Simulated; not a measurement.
System: cubic perovskite-type TlSnCl₃, space group Pm-3m, 5 atoms in the cell, relaxed with r2SCAN; cubic a = 5.517 Å. Starting point: PBE, built-in PAW set, no spin polarisation, no spin-orbit coupling, 4×4×4 k mesh, 420 eV cutoff, fixed occupations. Many-body step: G0W0 with empty bands 501, screening cutoff 120 eV and frequency treatment contour deformation.

In PBE the smallest gap over these k points is 0.64 eV, with direct gaps of 0.75 eV at R, 2.24 eV at M and 2.99 eV at X.

Q: What does G0W0 give?

A: Over the k points that were corrected, the smallest gap goes from 0.64 eV in PBE (R to X) to 1.32 eV in G0W0 (R to X), a change of +0.68 eV (+105 %). Counted from the valence top, the lowest empty level moves by +0.61 eV at R, +0.68 eV at M and +0.68 eV at X; over the 7 points that were corrected the shifts run from +0.61 to +0.73 eV: a spread of 0.12 eV on a mean of 0.68 eV, so one scissor shift describes them only roughly. The top filled level also moves against the valence top, by −0.20 eV at X. The quasiparticle weight (renormalisation factor) lies between 0.70 and 0.77 for the top filled and first empty levels.

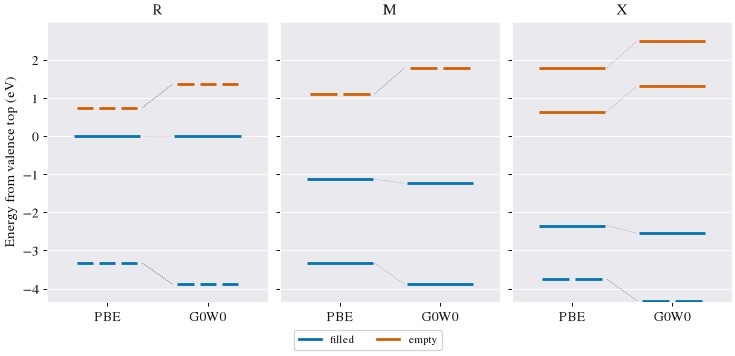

Levels at R, M and X in PBE and in G0W0, each set counted from its own valence top. Degenerate partners of corrected states are drawn at the same energy.

```csv
k point,PBE direct gap (eV),G0W0 direct gap (eV)
R,0.75,1.36
M,2.24,3.03
X,2.99,3.86
```

The GW screening of so narrow a gap isn't settled on this k mesh. Spin-orbit coupling is left out, which matters for Tl and Sn. The cell was built by a generator and needn't be a form met in nature. Bands, cutoffs and mesh are finite, so these values aren't at the basis limit.

The run behind this (5 atoms in its input) took 6.9 min on 4 threads (processor not recorded). The program was a development build.
